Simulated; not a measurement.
## Electronic structure of CH₅GeNO₂ in real space

Input

```
crystal:
  periodic: [false, false, false]
  atoms:
    - {symbol: O, position_ang: [-0.992622, 0.644709, 1.807339]}
    - {symbol: C, position_ang: [0.186997, 0.435600, 1.656855]}
    - {symbol: N, position_ang: [0.722172, -0.109645, 0.534603]}
    - {symbol: Ge, position_ang: [-0.351278, -0.645912, -0.889136]}
    - {symbol: O, position_ang: [-0.931698, 0.754101, -1.801311]}
    - {symbol: H, position_ang: [0.934339, 0.675231, 2.437935]}
    - {symbol: H, position_ang: [1.719672, -0.254936, 0.532681]}
    - {symbol: H, position_ang: [0.611697, -1.486978, -1.747002]}
    - {symbol: H, position_ang: [-1.593742, -1.373466, -0.398453]}
    - {symbol: H, position_ang: [-0.222437, 1.310098, -2.130709]}
basis:
  gaussian: {orbitals: def2-TZVPP}
hamiltonian: {xc: pbe0, dispersion: d4}
output: {orbitals: {seedname: orbitals}}
```

Command:

```sh
dft run in.yaml --threads 4 --pin off --events-out ev --progress --plain --max-ram 10444MiB
```

Geometry: PBE0-D4/def2-TZVP.

The calculation used an electronic-structure code, RKS PBE0-D4/def2-TZVPP.

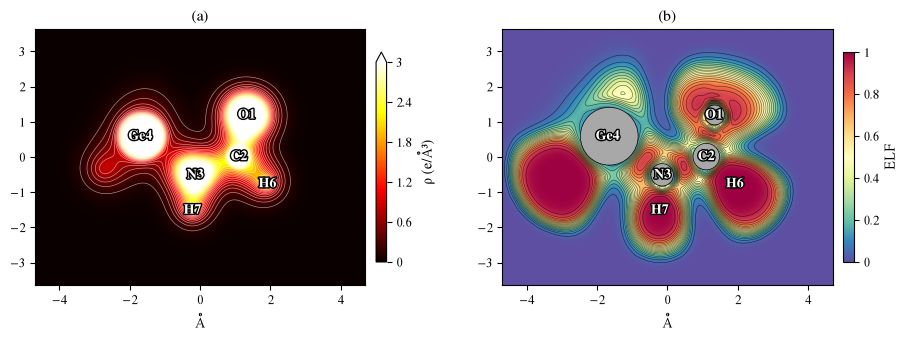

Figure 1. (a) total electron density; (b) electron localisation function on the plane of atoms O1, C2 and N3. Grey discs cover the atomic cores in the ELF map.

### Read the bonding off the picture.

The section cuts through O, C, N, Ge and H sites.
C–O (1.21 Å): the density is about 3.4 e/Å³ at the midpoint; the ELF peaks at about 0.85 between the atoms; a short, multiple covalent bond.
C–N (1.36 Å): the density is about 2.4 e/Å³ at the midpoint; the ELF peaks at about 0.90 between the atoms: localised, covalent bonding.
Ge–N (1.86 Å): ρ is about 0.92 e/Å³ halfway; the ELF peaks at about 0.90 in the valence shell of N, 0.7 Å from its nucleus, and is about 0.50 at the midpoint.
N–H (1.01 Å): ρ at the midpoint is about 3 e/Å³; the ELF climbs to about 1 towards the hydrogen, as it does in any bond to H: a covalent bond by its length.
C–H (1.11 Å): ρ at the midpoint is about 2 e/Å³; the ELF climbs to about 1 towards the hydrogen; an ordinary covalent bond to hydrogen.
The ELF also peaks beside O1, away from the bonds: lone-pair regions.

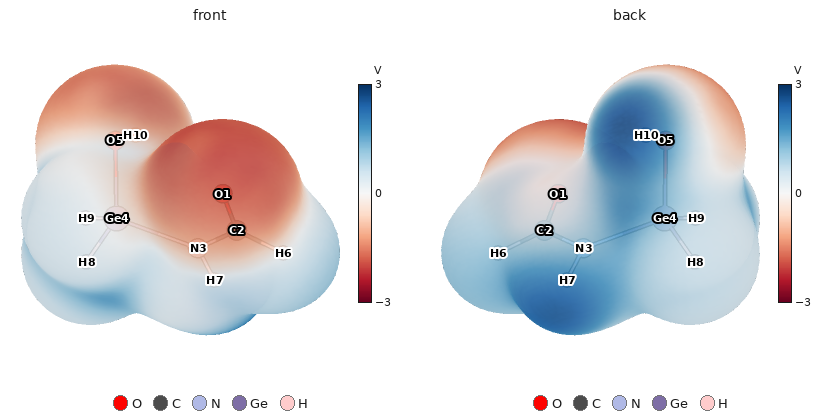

Figure 2. The molecular electrostatic potential painted on the density surface at 0.002 e/bohr³, seen from the front and from behind; the colour scale runs from red (negative) to blue (positive).

### Which sites attract a positive test charge, and which a negative one?

A positive charge is drawn to the negative regions and a negative charge to the positive ones. The most negative region (about −2.0 V) lies over O1, the most positive (about +2.5 V) over H7 and H10. O1 is a likely acceptor of a hydrogen bond.

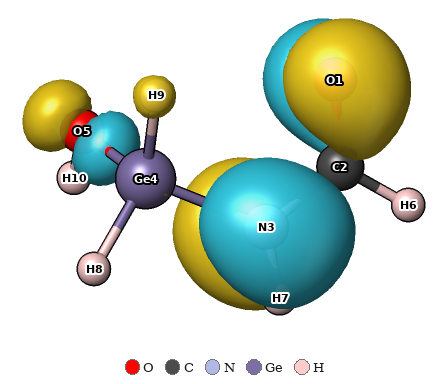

Figure 3. The HOMO−1 at ±0.1 Å⁻³ᐟ² (yellow and cyan are the two phases), seen at a tilt.

### What is the character of this orbital?

By Hirshfeld shares it lies mainly on N3 (about 45 %), O1 (about 30 %) and C2 (about 10 %); largely a combination of lone pairs on N3 and O1. Its energy is −8.11 eV.

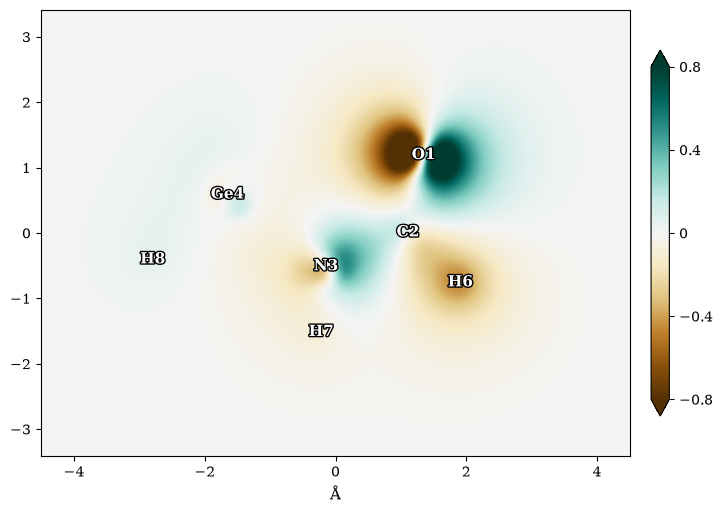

Figure 4. The HOMO on the plane of atoms Ge4, N3 and H7 (values in Å⁻³ᐟ²; the overall sign is arbitrary).

### Where does this orbital lie, and at what energy?

It lies mainly on O1 (about 65 %), C2 (about 15 %), H6 (about 10 %) and N3 (about 5 %). Its energy is −7.66 eV.

The PBE0-D4/def2-TZVPP single point behind this (10 atoms in its input) took 1.6 s on 4 threads of Intel Xeon 6975P-C. The host was shared, so the time is rough. The program was a development build.
